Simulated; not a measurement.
**Molecular dynamics of C2H10B2 (part 2 of 2)**

The same run, continued: C2H10B2 (diborane 1,1-di Me); RKS BLYP-d4/6-31G*. The geometry comes from this level: PBE0-D4/def2-SVP.

Geometry of the input (Å):
```
B  0.0198  -0.0140  0.0593
C  -0.8487  0.4505  1.2972
C  1.3690  -0.8154  0.2586
H  -0.7754  -0.6612  -0.8527
B  -0.5348  0.3749  -1.5988
H  -1.5646  0.9849  -1.7443
H  0.1322  0.0195  -2.5383
H  0.2268  1.0457  -0.7875
H  -0.2503  1.1037  1.9543
H  -1.1307  -0.4214  1.9109
H  -1.7678  0.9894  1.0260
H  1.1747  -1.7507  0.8099
H  2.0665  -0.2335  0.8841
H  1.8832  -1.0724  -0.6786
```

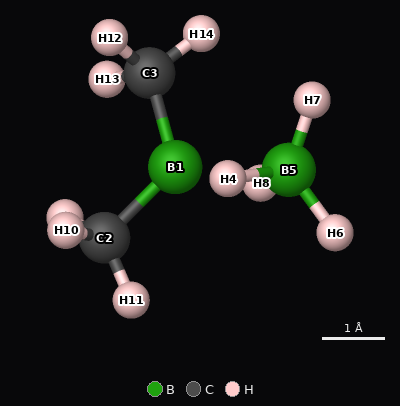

Fig. 1: The geometry at step 10 of the log (ball-and-stick view, seen at a tilt; atoms are numbered from 1 in the order of the input).

Trajectory as extended XYZ, continued:
```
14
Properties=species:S:1:pos:R:3:forces:R:3 step=4 time_fs=8.0 energy=-3585.58645 temperature=503.7
B     0.0361    0.0204    0.0637   -0.8899   0.1348   0.7454
C    -0.8659    0.4179    1.3417    2.0054   7.0510   0.2885
C     1.3473   -0.8168    0.2347    0.5845   1.0650   1.6928
H    -0.9844   -0.4927   -0.7217    0.1627  -0.1156  -1.0209
B    -0.5537    0.2724   -1.7006   -0.1269   2.6540   2.1647
H    -1.2642    1.2504   -1.8724   -0.3760  -0.7857  -0.0390
H     0.2391    0.0825   -2.5087    0.7336  -1.0454  -0.8281
H     0.2950    1.0443   -0.5632   -0.4593   0.2359  -1.5076
H    -0.1619    1.1155    2.1666   -0.9408  -2.0036  -1.9483
H    -1.0960   -0.3874    1.8831   -1.5796  -3.4574   2.5477
H    -1.6925    1.2779    1.3549    0.8736  -2.1800  -0.8294
H     1.2651   -1.8074    0.7009    0.0705  -0.0455   0.1352
H     1.8950   -0.0981    0.9704   -0.3806  -1.2238  -0.6313
H     1.9908   -0.8466   -0.6284    0.3227  -0.2836  -0.7697
14
Properties=species:S:1:pos:R:3:forces:R:3 step=5 time_fs=10.0 energy=-3586.24508 temperature=836.0
B     0.0350    0.0350    0.0685   -1.2392  -0.6852   0.9712
C    -0.8644    0.4330    1.3645    2.6611   2.2890   1.0725
C     1.3466   -0.8142    0.2341    0.3364   0.6645   0.8509
H    -1.0233   -0.4370   -0.8017   -0.0252  -0.6889  -0.2425
B    -0.5506    0.2650   -1.7173   -0.6662   2.7780   2.7952
H    -1.2095    1.2422   -1.9054   -0.7319  -0.2322  -0.2176
H     0.2312    0.0428   -2.4642    1.7640  -1.3442  -1.8248
H     0.2406    0.9978   -0.6285   -0.1212   0.7891  -1.4882
H    -0.1227    0.9990    2.1423   -1.0187  -1.1759  -1.4713
H    -1.1551   -0.4168    1.9253   -0.6795  -1.2916   0.7378
H    -1.6658    1.1817    1.3497   -0.3964  -0.2316  -0.6834
H     1.3008   -1.8182    0.6794   -0.1000  -0.0040   0.0650
H     1.8501   -0.1317    0.9780    0.1228  -0.6248  -0.1184
H     2.0092   -0.8098   -0.6297    0.0938  -0.2422  -0.4463
14
Properties=species:S:1:pos:R:3:forces:R:3 step=6 time_fs=12.0 energy=-3586.38257 temperature=933.7
B     0.0294    0.0472    0.0767   -1.3142  -0.8227   0.4062
C    -0.8544    0.4555    1.3907    1.9030  -4.5861   0.1202
C     1.3470   -0.8094    0.2363    0.0738  -0.1814  -0.8815
H    -1.0632   -0.4078   -0.8909   -0.4503  -1.3162   0.6810
B    -0.5499    0.2675   -1.7241    1.5190   1.8887   0.5220
H    -1.1829    1.2252   -1.9467   -1.0025   0.3230  -0.4591
H     0.2909   -0.0483   -2.4897    0.0504  -0.6316  -0.2722
H     0.1816    0.9817   -0.7506    0.1282   0.4316  -0.5266
H    -0.1224    0.8376    2.0618    0.7942   0.9017   1.0383
H    -1.2402   -0.4956    1.9957    0.6507   1.3487  -1.2757
H    -1.6543    1.0767    1.3184   -2.5637   2.2782  -0.5334
H     1.3327   -1.8292    0.6603   -0.3069   0.1048  -0.0889
H     1.8099   -0.1892    0.9811    0.9663   0.4524   0.9497
H     2.0313   -0.7822   -0.6481   -0.4477  -0.1912   0.3201
14
Properties=species:S:1:pos:R:3:forces:R:3 step=8 time_fs=16.0 energy=-3585.96156 temperature=698.5
B     0.0044    0.0620    0.0945   -1.0638  -1.2048  -0.7275
C    -0.8338    0.4563    1.4350   -1.0557  -1.6235  -0.6007
C     1.3488   -0.8009    0.2319    0.3158   1.0432   0.7712
H    -1.1874   -0.4893   -0.9898    0.5631   0.0583   0.1835
B    -0.5303    0.2876   -1.7374    0.4518  -1.0173  -1.4767
H    -1.2363    1.2210   -2.0837   -0.1476  -0.5656  -0.2375
H     0.3649   -0.2692   -2.5285   -1.5597   0.7949   1.0828
H     0.0974    0.9939   -1.0002    1.1863   0.7114   2.0586
H     0.0519    0.6727    2.1123   -1.4928   1.0879   0.0100
H    -1.3161   -0.4824    1.9747    1.0476   1.0600  -1.1988
H    -1.8143    1.0721    1.2239    2.2338  -0.0363   0.8798
H     1.3541   -1.8391    0.6081   -0.5855  -0.0055  -0.2009
H     1.8410   -0.2506    1.0912    0.1744  -0.2722  -0.5763
H     2.0202   -0.7463   -0.6396   -0.0677  -0.0304   0.0326
14
Properties=species:S:1:pos:R:3:forces:R:3 step=9 time_fs=18.0 energy=-3585.69120 temperature=546.4
B    -0.0143    0.0633    0.0999   -0.5408  -1.1357  -0.6104
C    -0.8326    0.4441    1.4507    1.5154   1.7654  -1.2441
C     1.3509   -0.7931    0.2306    0.0054   1.2775   1.9937
H    -1.2329   -0.5473   -1.0185    1.1338   0.8514   0.0618
B    -0.5152    0.2949   -1.7510   -0.7590  -1.1643  -1.0529
H    -1.2835    1.1998   -2.1710    0.4313  -1.0063   0.1301
H     0.3174   -0.3442   -2.4899   -1.0979   0.9045   0.7266
H     0.1126    1.0329   -1.0285    0.8148   0.3711   1.8990
H     0.1383    0.6763    2.2040   -2.9952   0.5154  -1.3407
H    -1.2917   -0.4013    1.8863   -0.3276  -1.8110   0.5590
H    -1.8020    1.0838    1.2148    2.2616  -0.0138   1.0128
H     1.3331   -1.8424    0.5705   -0.5694  -0.0597  -0.1795
H     1.8820   -0.2822    1.1397   -0.3686  -0.5408  -1.3137
H     2.0017   -0.7319   -0.6236    0.4962   0.0464  -0.6417
14
Properties=species:S:1:pos:R:3:forces:R:3 step=10 time_fs=20.0 energy=-3585.93433 temperature=711.3
B    -0.0348    0.0606    0.1032    0.1386  -0.7995  -0.5836
C    -0.8266    0.4376    1.4625    3.4069   3.1365  -1.6331
C     1.3530   -0.7813    0.2357   -0.1410   0.7401   1.3109
H    -1.2350   -0.5727   -1.0449    1.2177   1.1056   0.3528
B    -0.5028    0.2980   -1.7684   -1.4542   0.0477   0.4170
H    -1.3143    1.1401   -2.2533    0.6793  -0.9250   0.3930
H     0.2280   -0.3845   -2.4235    0.1806   0.2992  -0.2624
H     0.1590    1.0861   -0.9841   -0.1463  -0.6133   0.8809
H     0.1098    0.6997    2.2441   -2.8400   0.1152  -1.5669
H    -1.2799   -0.3897    1.8193   -1.3643  -3.5648   1.5099
H    -1.7030    1.0949    1.2446    0.8811   0.6590   0.7352
H     1.2902   -1.8479    0.5262   -0.4371   0.0444  -0.1881
H     1.9088   -0.3344    1.1379   -0.3978  -0.2566  -0.9944
H     2.0022   -0.7158   -0.6321    0.2766   0.0115  -0.3711
14
Properties=species:S:1:pos:R:3:forces:R:3 step=11 time_fs=22.0 energy=-3586.41491 temperature=965.9
B    -0.0549    0.0551    0.1043    0.7927  -0.3760  -0.6615
C    -0.8097    0.4412    1.4690    1.5131  -2.2725  -0.6060
C     1.3546   -0.7671    0.2451   -0.6188  -0.3418  -0.9172
H    -1.1904   -0.5557   -1.0579    0.9059   0.8990   0.8657
B    -0.4956    0.3013   -1.7842   -1.8342   1.2217   1.9223
H    -1.3190    1.0449   -2.3206    0.4330  -0.3245   0.4089
H     0.1455   -0.4134   -2.3671    1.6693  -0.7974  -1.3694
H     0.1999    1.1157   -0.9059   -0.7307  -1.1004  -0.0298
H    -0.0276    0.7274    2.2242   -0.7976   0.0271  -0.3241
H    -1.3203   -0.5145    1.8101    0.5066   0.6641  -0.0230
H    -1.5703    1.1312    1.3025   -1.5294   1.8169   0.1344
H     1.2306   -1.8517    0.4746   -0.2035   0.2499  -0.1772
H     1.9203   -0.3965    1.0980    0.2258   0.4108   0.4062
H     2.0133   -0.6991   -0.6549   -0.3320  -0.0767   0.3706
14
Properties=species:S:1:pos:R:3:forces:R:3 step=12 time_fs=24.0 energy=-3585.95212 temperature=753.4
B    -0.0721    0.0481    0.1031    1.3393   0.0707  -0.6436
C    -0.7879    0.4375    1.4735   -4.0846  -3.7874  -4.0293
C     1.3543   -0.7540    0.2515   -1.2887  -1.0716  -2.3470
H    -1.1111   -0.5042   -1.0378    0.3074   0.2525   1.4279
B    -0.4950    0.3089   -1.7933   -0.0832   0.2714   1.8621
H    -1.3072    0.9373   -2.3722   -0.3303   0.5853   0.1031
H     0.1268   -0.4729   -2.3632    1.3744  -0.2573  -0.8875
H     0.2127    1.1033   -0.8289   -0.8285  -0.9013  -0.6771
H    -0.1954    0.7562    2.1918    3.6100   1.0641   3.8209
H    -1.3413   -0.6139    1.8000    1.0213   2.4773  -0.3886
H    -1.4961    1.2371    1.3656   -1.2518   0.3390  -0.1679
H     1.1632   -1.8460    0.4162    0.0790   0.3391  -0.0553
H     1.9406   -0.4429    1.0736    0.6672   0.7176   1.4127
H     2.0117   -0.6855   -0.6635   -0.5316  -0.0993   0.5695
14
Properties=species:S:1:pos:R:3:forces:R:3 step=13 time_fs=26.0 energy=-3586.03625 temperature=720.0
B    -0.0846    0.0415    0.0997    1.7984   0.3212  -0.4467
C    -0.7792    0.4216    1.4652   -2.9026   0.1502  -0.2312
C     1.3499   -0.7443    0.2503   -0.8178  -0.7471  -0.9583
H    -1.0201   -0.4431   -0.9629   -0.3501  -0.5368   1.4737
B    -0.4947    0.3175   -1.7956    1.7466  -1.3070   1.0521
H    -1.3080    0.8522   -2.4198   -0.8147   1.0120  -0.0272
H     0.1608   -0.5422   -2.3932    0.2934   1.0461   0.2175
H     0.1938    1.0563   -0.7778   -0.5007  -0.0806  -1.1652
H    -0.2251    0.8257    2.3058    1.3180  -0.7981   0.3109
H    -1.3232   -0.6183    1.7750    0.6790   2.4317  -0.2006
H    -1.4699    1.3560    1.4222   -0.2156  -1.7779  -0.4547
H     1.0988   -1.8272    0.3557    0.3102   0.1478   0.1610
H     1.9864   -0.4618    1.1034   -0.3781   0.1663   0.2137
H     1.9897   -0.6756   -0.6503   -0.1661  -0.0278   0.0551
14
Properties=species:S:1:pos:R:3:forces:R:3 step=14 time_fs=28.0 energy=-3585.67734 temperature=516.9
B    -0.0906    0.0360    0.0944    2.1385   0.4591  -0.0061
C    -0.7798    0.4061    1.4560   -0.7841   4.0810   2.0194
C     1.3428   -0.7370    0.2461   -0.4653  -0.3346   0.5725
H    -0.9418   -0.4022   -0.8311   -0.9128  -1.0280   0.4230
B    -0.4881    0.3214   -1.7942    1.5791  -1.8488   0.4881
H    -1.3400    0.8058   -2.4685   -0.2944   0.6026   0.5952
H     0.2061   -0.5714   -2.4149   -0.3218   1.5654   0.8005
H     0.1556    1.0056   -0.7708    0.0250   0.8891  -1.3714
H    -0.2043    0.8646    2.4316   -0.0479  -1.8748  -2.2314
H    -1.2790   -0.5295    1.7423   -0.6278   0.2897   0.5407
H    -1.4519    1.4067    1.4614    0.1024  -2.4605  -0.6532
H     1.0463   -1.8029    0.3014    0.4184  -0.1914   0.3539
H     2.0177   -0.4743    1.1413   -1.2343  -0.2245  -0.8680
H     1.9613   -0.6668   -0.6350    0.4252   0.0757  -0.6633
14
Properties=species:S:1:pos:R:3:forces:R:3 step=15 time_fs=30.0 energy=-3585.43025 temperature=420.8
B    -0.0890    0.0322    0.0892    2.7260   0.8548   1.1675
C    -0.7830    0.4039    1.4534    1.8912   6.9527   1.4678
C     1.3342   -0.7308    0.2437   -0.2418  -0.2286   0.2944
H    -0.8987   -0.4008   -0.6831   -1.8104  -1.4635  -1.4181
B    -0.4759    0.3187   -1.7910    0.5315  -1.6024   0.1591
H    -1.3833    0.7824   -2.4944    0.3901   0.0872   1.2284
H     0.2389   -0.5407   -2.4060   -0.4152   1.3126   0.8129
H     0.1184    0.9891   -0.8164    0.3370   1.3148  -1.0873
H    -0.1854    0.8318    2.4720   -0.2661  -1.7324  -2.6141
H    -1.2588   -0.4297    1.7303   -2.6252  -3.3616   1.6041
H    -1.4299    1.3632    1.4756   -0.2376  -1.6415  -0.6992
H     1.0099   -1.7858    0.2606    0.4429  -0.3581   0.4220
H     2.0017   -0.4955    1.1460   -1.1475  -0.2058  -0.8559
H     1.9493   -0.6551   -0.6451    0.4253   0.0719  -0.4816
```

Results in brief:

```json
{"quantity": "outcome", "value": "finished"}
{"quantity": "mean temperature over the second half", "value": "667 K"}
{"quantity": "trajectory", "value": "15 steps, 30 fs"}
{"quantity": "ensemble", "value": "nve"}
{"quantity": "temperature in the input", "value": "1500 K"}
{"quantity": "time step", "value": "2 fs"}
{"quantity": "potential energy (last step)", "value": "−3585.4306 eV"}
{"quantity": "mean-field energy (last step)", "value": "−3584.9468 eV"}
{"quantity": "dispersion energy (last step)", "value": "−0.4838 eV"}
{"quantity": "SCF solution under orbital rotations (last step)", "value": "stable"}
{"quantity": "largest force (length of the vector) (last step)", "value": "7.353 eV/Å"}
{"quantity": "dipole moment (last step)", "value": "0.54 D"}
{"quantity": "wall time", "value": "11 s (CPU time 37 s)"}
{"quantity": "peak memory", "value": "0.36 GiB"}
```

So short a trajectory is not equilibrated.

Hardware used: 4 threads of Arm Neoverse V2. The host was shared with other jobs. The program was a development build.
